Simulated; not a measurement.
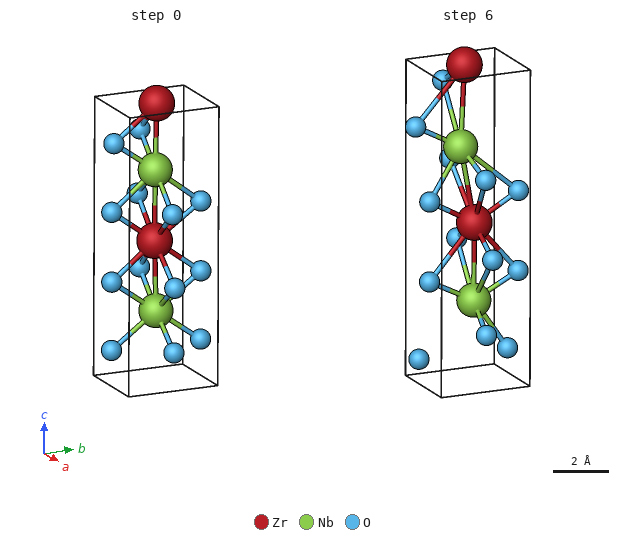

The structure of solid ZrNbO₄ (a generated structure, set up in P1) (coarse preliminary run) before (left) and after (right) a relaxation, at one scale.

Style: ball-and-stick. Shown: the cell of the calculation, reduced to other axes, slightly off an axis. Lengths and directions refer to the drawn axes.

These are results of DFT PBE, scalar-relativistic, plane waves, PAW, not measurements. (plane-wave cutoff 420 eV; k-point mesh 6 × 6 × 2; occupations gaussian; smearing width 0.2 eV; no spin polarisation; cell and atoms relaxed; force threshold 0.025 eV/Å; at most 60 steps)

### Summarise the run.

The run was cut off at its time limit before the relaxation converged, so the last structure is only a point on the way. The largest move relative to the cell is that of an O atom, 0.69 Å along [−1 −3 2]. Largest moves by element: O 0.69 Å, Zr 0.31 Å, Nb 0.30 Å. Cell: a 3.432 → 3.520 Å (+2.5 %), b 3.536 → 3.521 Å (−0.4 %), c 10.629 → 12.039 Å (+13.3 %), β 89.4° → 89.7°, γ 89.9° → 90.2°. Volume +15.6 %. Among the contacts that change: Nb–O 2.236 → 2.983 Å, Nb–O 2.061 → 2.804 Å, O–Zr 2.184 → 2.924 Å, Nb–O 2.362 → 3.000 Å. Bonds break: Nb–O (2.24 → 2.98 Å). Bond angles that change, for instance: Nb–O–Nb 112.8° → 81.1°, Zr–O–Zr 105.8° → 79.3°, Zr–O–Zr 104.9° → 80.9°. The space group stays P1 (No. 1). The energy falls by 3.119 eV per cell of the calculation in 6 geometry steps. Largest force component: 3.8 eV/Å at the start, 0.84 eV/Å at the end. The pressure goes from 8.61 to −5.97 GPa. Cost: 6.3 min on 1 thread of Intel(R) Xeon(R) Processor @ 2.50GHz (Skylake/Cascade Lake), with other jobs on the host, peak memory 0.55 GiB.
